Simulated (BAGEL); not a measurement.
# One shape, several levels: triplet CH2N2

We compute a comparison of 3 runs (ROHF/6-31G*, UHF/6-31G*, ROHF/def2-TZVP) of triplet CH2N2. 

The results are computed with BAGEL 1.2.2.

### 1 The system as given

The species is CH2N2 (5 atoms), meant as a triplet with charge 0. SMILES of the parent species: `N#CN`. The coordinates come from a PBE0-D4/def2-TZVP relaxation. That shape belongs to the parent species and isn't relaxed for this state.

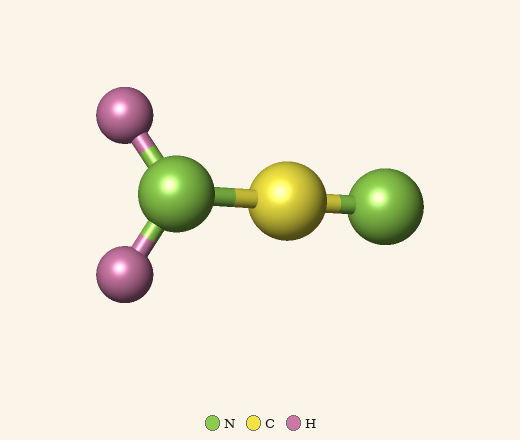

The structure, seen from a chosen angle (nitrogen green, carbon yellow, hydrogen pink).

### 2 The energy at ROHF/6-31G(d) (density fitting with cc-pvqz-jkfit, spherical functions) (run 1)

Input file calc.json:

```json
{ "bagel" : [

{
  "title" : "molecule",
  "basis" : "6-31gs.json",
  "df_basis" : "cc-pvqz-jkfit",
  "angstrom" : true,
  "geometry" : [
    { "atom" : "N", "xyz" : [    0.447810,   -1.270520,    1.345510 ] },
    { "atom" : "C", "xyz" : [    0.216740,   -0.523780,    0.496350 ] },
    { "atom" : "N", "xyz" : [   -0.007960,    0.313840,   -0.518670 ] },
    { "atom" : "H", "xyz" : [   -0.900000,    0.205110,   -0.976640 ] },
    { "atom" : "H", "xyz" : [    0.243420,    1.275350,   -0.346570 ] }
  ]
},
{
  "title" : "rohf",
  "charge" : 0,
  "nopen" : 2
},
{
  "title" : "print",
  "file" : "orbitals.molden",
  "orbitals" : true
}

]}
```

The basis set 6-31G* is read from a file made from the Basis Set Exchange's data (not shown).

Command:

```sh
BAGEL_NUM_THREADS=1 BAGEL calc.json > calc.out
```

Output:

```text
* using 1 threads per process

  ===============================================================
  ===============================================================

  *** Geometry ***

  { "atom" : "N", "xyz" : [      0.846238,     -2.400935,      2.542645 ] },
  { "atom" : "C", "xyz" : [      0.409579,     -0.989801,      0.937966 ] },
  { "atom" : "N", "xyz" : [     -0.015042,      0.593072,     -0.980144 ] },
  { "atom" : "H", "xyz" : [     -1.700754,      0.387602,     -1.845582 ] },
  { "atom" : "H", "xyz" : [      0.459997,      2.410062,     -0.654922 ] },

  Number of auxiliary basis functions:      420

  Since a DF basis is specified, we compute 2- and 3-index integrals:
    o Being stored without compression. Storage requirement is 0.007 GB

  Number of basis functions:       46
  Number of electrons      :       22

    * METHOD: MOLECULE                             0.10

  *** Open-shell HF ***

  === Nuclear Repulsion ===
    59.5965203002

      * DIIS with orbital gradients will be used.

  === ROHF iteration (6-31gs.json) ===
      0       -147.49948639          0.05243127           0.03
      1       -147.59527378          0.03991385           0.03
      2       -147.62636465          0.03011548           0.03
      3       -147.66899019          0.00593659           0.03
      4       -147.67380070          0.00361572           0.03
      5       -147.67815880          0.00244919           0.03
      6       -147.68022547          0.00087294           0.03
      7       -147.68071009          0.00048897           0.03
      8       -147.68073084          0.00029176           0.03
      9       -147.68078733          0.00016599           0.03
     10       -147.68079376          0.00010615           0.03
     11       -147.68080125          0.00005716           0.03
     12       -147.68080818          0.00003795           0.03
     13       -147.68081151          0.00002993           0.03
     14       -147.68081322          0.00001799           0.03
     15       -147.68081392          0.00001007           0.03
     16       -147.68081411          0.00000402           0.03
     17       -147.68081346          0.00000221           0.03
     18       -147.68081343          0.00000121           0.03
     19       -147.68081335          0.00000060           0.03
     20       -147.68081343          0.00000038           0.03
     21       -147.68081343          0.00000024           0.03
     22       -147.68081345          0.00000019           0.03
     23       -147.68081345          0.00000019           0.03
     24       -147.68081345          0.00000019           0.03
     25       -147.68081346          0.00000019           0.03
     26       -147.68081345          0.00000019           0.03
     27       -147.68081345          0.00000019           0.03
     28       -147.68081345          0.00000019           0.03
     29       -147.68081345          0.00000018           0.03
     30       -147.68081345          0.00000017           0.03
     31       -147.68081345          0.00000014           0.03
     32       -147.68081346          0.00000010           0.03
     33       -147.68081345          0.00000007           0.03
     34       -147.68081346          0.00000004           0.03
     35       -147.68081345          0.00000003           0.03
     36       -147.68081345          0.00000002           0.03
     37       -147.68081345          0.00000001           0.03
     38       -147.68081345          0.00000001           0.03
    * SCF iteration converged.

    * S^2 (ROHF) is 2.0000

    * Permanent dipole moment:
           (    0.627374,    -1.239158,     0.966314) a.u.

    * METHOD: ROHF                                 1.13

    * METHOD: PRINT                                0.00

  ===============================================================
```

Run time: 1.4 s. Hardware: 1 thread of Arm Neoverse V2, shared host; peak memory 0.083 GiB.

### 3 The energy at UHF/6-31G(d) (density fitting with cc-pvqz-jkfit, spherical functions) (run 2)

Input file input.json:

```json
{ "bagel" : [

{
  "title" : "molecule",
  "basis" : "6-31gs.json",
  "df_basis" : "cc-pvqz-jkfit",
  "angstrom" : true,
  "geometry" : [
    { "atom" : "N", "xyz" : [       0.447810,      -1.270520,       1.345510 ] },
    { "atom" : "C", "xyz" : [       0.216740,      -0.523780,       0.496350 ] },
    { "atom" : "N", "xyz" : [      -0.007960,       0.313840,      -0.518670 ] },
    { "atom" : "H", "xyz" : [      -0.900000,       0.205110,      -0.976640 ] },
    { "atom" : "H", "xyz" : [       0.243420,       1.275350,      -0.346570 ] }
  ]
},

{ "title" : "uhf", "nopen" : 2 },

{ "title" : "print", "file" : "orbitals.molden", "orbitals" : true }

]}
```

The basis set 6-31G* is read from a file made from the Basis Set Exchange's data (not shown).

Command:

```sh
BAGEL_NUM_THREADS=1 BAGEL input.json > input.out
```

Output:

```text
* using 1 threads per process

  ===============================================================
  ===============================================================

  *** Geometry ***

  { "atom" : "N", "xyz" : [      0.846238,     -2.400935,      2.542645 ] },
  { "atom" : "C", "xyz" : [      0.409579,     -0.989801,      0.937966 ] },
  { "atom" : "N", "xyz" : [     -0.015042,      0.593072,     -0.980144 ] },
  { "atom" : "H", "xyz" : [     -1.700754,      0.387602,     -1.845582 ] },
  { "atom" : "H", "xyz" : [      0.459997,      2.410062,     -0.654922 ] },

  Number of auxiliary basis functions:      420

  Since a DF basis is specified, we compute 2- and 3-index integrals:
    o Being stored without compression. Storage requirement is 0.007 GB

  Number of basis functions:       46
  Number of electrons      :       22

    * METHOD: MOLECULE                             0.10

  *** Open-shell HF ***

  === Nuclear Repulsion ===
    59.5965203002

      * DIIS with orbital gradients will be used.

  === UHF iteration (6-31gs.json) ===
      0       -147.49948639          0.05243127           0.03
      1       -147.61575868          0.03694710           0.03
      2       -147.65307101          0.02471308           0.03
      3       -147.68117423          0.00431976           0.03
      4       -147.68444695          0.00253764           0.03
      5       -147.68689495          0.00178944           0.03
      6       -147.68862528          0.00072814           0.03
      7       -147.68915159          0.00034794           0.03
      8       -147.68929132          0.00018989           0.03
      9       -147.68934492          0.00015906           0.03
     10       -147.68939194          0.00009660           0.03
     11       -147.68939681          0.00006165           0.03
     12       -147.68939882          0.00004538           0.03
     13       -147.68940027          0.00003409           0.03
     14       -147.68940082          0.00002813           0.03
     15       -147.68940114          0.00002434           0.03
     16       -147.68940151          0.00002049           0.03
     17       -147.68940203          0.00001471           0.03
     18       -147.68940221          0.00000959           0.03
     19       -147.68940231          0.00000553           0.03
     20       -147.68940233          0.00000310           0.03
     21       -147.68940233          0.00000232           0.03
     22       -147.68940233          0.00000160           0.03
     23       -147.68940234          0.00000089           0.03
     24       -147.68940234          0.00000067           0.03
     25       -147.68940234          0.00000060           0.03
     26       -147.68940234          0.00000056           0.03
     27       -147.68940234          0.00000056           0.03
     28       -147.68940234          0.00000056           0.03
     29       -147.68940234          0.00000056           0.03
     30       -147.68940234          0.00000052           0.03
     31       -147.68940234          0.00000049           0.03
     32       -147.68940234          0.00000035           0.03
     33       -147.68940234          0.00000019           0.03
     34       -147.68940234          0.00000013           0.03
     35       -147.68940234          0.00000008           0.03
     36       -147.68940234          0.00000004           0.03
     37       -147.68940234          0.00000002           0.03
     38       -147.68940234          0.00000002           0.03
     39       -147.68940234          0.00000001           0.03
     40       -147.68940234          0.00000001           0.03
    * SCF iteration converged.

    * S^2 (UHF) is 2.0219

    * Permanent dipole moment:
           (    0.629364,    -1.259204,     0.996757) a.u.

    * METHOD: UHF                                  1.16

    * METHOD: PRINT                                0.00

  ===============================================================
```

Wall time 1.4 s (1 thread of Arm Neoverse V2, shared host); peak memory 0.083 GiB.

### 4 A single-point energy at ROHF/def2-TZVP (density fitting with cc-pvqz-jkfit) (run 3)

Input file job.json:

```json
{ "bagel" : [

{
  "title" : "molecule",
  "basis" : "def2-tzvp.json",
  "df_basis" : "cc-pvqz-jkfit",
  "angstrom" : true,
  "geometry" : [
    { "atom" : "N", "xyz" : [    0.447810,   -1.270520,    1.345510 ] },
    { "atom" : "C", "xyz" : [    0.216740,   -0.523780,    0.496350 ] },
    { "atom" : "N", "xyz" : [   -0.007960,    0.313840,   -0.518670 ] },
    { "atom" : "H", "xyz" : [   -0.900000,    0.205110,   -0.976640 ] },
    { "atom" : "H", "xyz" : [    0.243420,    1.275350,   -0.346570 ] }
  ]
},
{ "title" : "rohf", "charge" : 0, "nopen" : 2 },
{ "title" : "print", "file" : "orbitals.molden", "orbitals" : true }

]}
```

The basis set def2-TZVP is read from a file made from the Basis Set Exchange's data (not shown).

Command:

```sh
BAGEL_NUM_THREADS=1 BAGEL job.json > job.out
```

Output:

```text
* using 1 threads per process

  ===============================================================
  ===============================================================

  *** Geometry ***

  { "atom" : "N", "xyz" : [      0.846238,     -2.400935,      2.542645 ] },
  { "atom" : "C", "xyz" : [      0.409579,     -0.989801,      0.937966 ] },
  { "atom" : "N", "xyz" : [     -0.015042,      0.593072,     -0.980144 ] },
  { "atom" : "H", "xyz" : [     -1.700754,      0.387602,     -1.845582 ] },
  { "atom" : "H", "xyz" : [      0.459997,      2.410062,     -0.654922 ] },

  Number of auxiliary basis functions:      420

  Since a DF basis is specified, we compute 2- and 3-index integrals:
    o Being stored without compression. Storage requirement is 0.037 GB

  Number of basis functions:      105
  Number of electrons      :       22

    * METHOD: MOLECULE                             0.16

  *** Open-shell HF ***

  === Nuclear Repulsion ===
    59.5965203002

      * DIIS with orbital gradients will be used.

  === ROHF iteration (def2-tzvp.json) ===
      0       -147.59797432          0.03238600           0.07
      1       -147.69087283          0.02054997           0.08
      2       -147.71509545          0.01427613           0.08
      3       -147.73796485          0.00384181           0.08
      4       -147.74172712          0.00222850           0.08
      5       -147.74528592          0.00136417           0.08
      6       -147.74674309          0.00046269           0.08
      7       -147.74712195          0.00027821           0.08
      8       -147.74713984          0.00015562           0.08
      9       -147.74716730          0.00008649           0.08
     10       -147.74717829          0.00005325           0.08
     11       -147.74718236          0.00002818           0.08
     12       -147.74718818          0.00002169           0.08
     13       -147.74718945          0.00001582           0.08
     14       -147.74719057          0.00000909           0.08
     15       -147.74719131          0.00000543           0.08
[... 59 lines of this table left out ...]
     75       -147.74719108          0.00000002           0.08
     76       -147.74719108          0.00000002           0.08
     77       -147.74719108          0.00000002           0.08
     78       -147.74719108          0.00000002           0.08
     79       -147.74719108          0.00000001           0.08
     80       -147.74719108          0.00000001           0.08
     81       -147.74719108          0.00000001           0.08
     82       -147.74719108          0.00000001           0.08
    * SCF iteration converged.

    * S^2 (ROHF) is 2.0000

    * Permanent dipole moment:
           (    0.595370,    -1.219731,     0.991370) a.u.

    * METHOD: ROHF                                 6.70

    * METHOD: PRINT                                0.02

  ===============================================================
```

It took 7.2 s on 1 thread of Arm Neoverse V2, shared host; peak memory 0.1 GiB.

### 5 All runs side by side

| run | level | energy (Eh) | dipole moment (D) | ⟨S²⟩ | wall time |
| --- | --- | --- | --- | --- | --- |
| 1 | ROHF/6-31G* (density fitting with cc-pvqz-jkfit, spherical functions) | -147.680813 | 4.30 | 2.000 | 1.4 s |
| 2 | UHF/6-31G* (density fitting with cc-pvqz-jkfit, spherical functions) | -147.689402 | 4.38 | 2.022 | 1.4 s |
| 3 | ROHF/def2-TZVP (density fitting with cc-pvqz-jkfit) | -147.747191 | 4.27 | 2.000 | 7.2 s |

### 6 Results

| quantity | value |
| --- | --- |
| run 3: total energy | -147.74719 Eh |
| run 3: dipole moment | 4.27 D |
| run 3: ⟨S²⟩ | 2.000 |

What this shows: The dipole moment (its size) runs from 4.27 D (ROHF/def2-TZVP) to 4.38 D (UHF/6-31G*). The two ends differ in method and basis. All runs together took 10 s, the longest 7.2 s.
